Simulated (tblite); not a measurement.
```xyz
10
charge 0, multiplicity 1
C     1.4826   -0.2764    0.0012
C     0.0259   -0.1677   -0.0815
C    -1.1589   -0.6427   -0.4204
C    -1.1383    0.6741    0.2178
F    -1.5893    0.8780    1.4879
F    -1.4088    1.8216   -0.4662
H     1.8226   -1.2164   -0.4276
H     1.9420    0.5559   -0.5319
H     1.7949   -0.2163    1.0437
H    -1.7637   -1.4054   -0.8454
```

What structure does this define?

The molecule is C4H4F2. SMILES: `CC1=CC1(F)F`. Independent rings (smallest set): 1 of 3 members. Among its groups: alkene, C–F bond. The point group is Cs. Coordination, clear cases only: 1 C tetrahedral.

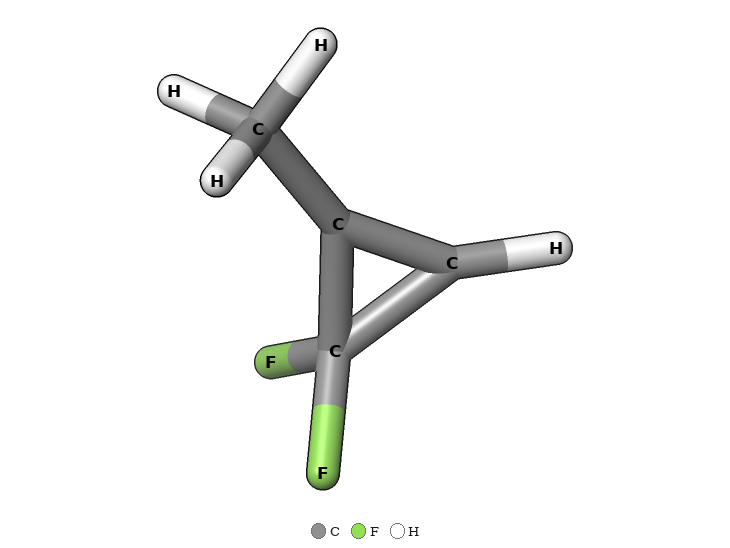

(Drawn from a calculation with tblite.)

Cost: the GFN2-xTB harmonic vibrations run behind this (10 atoms in its input) needed 0.26 s on one thread of Arm Neoverse N1, with a peak memory of 0.18 GiB. The host was shared, so the time is rough.
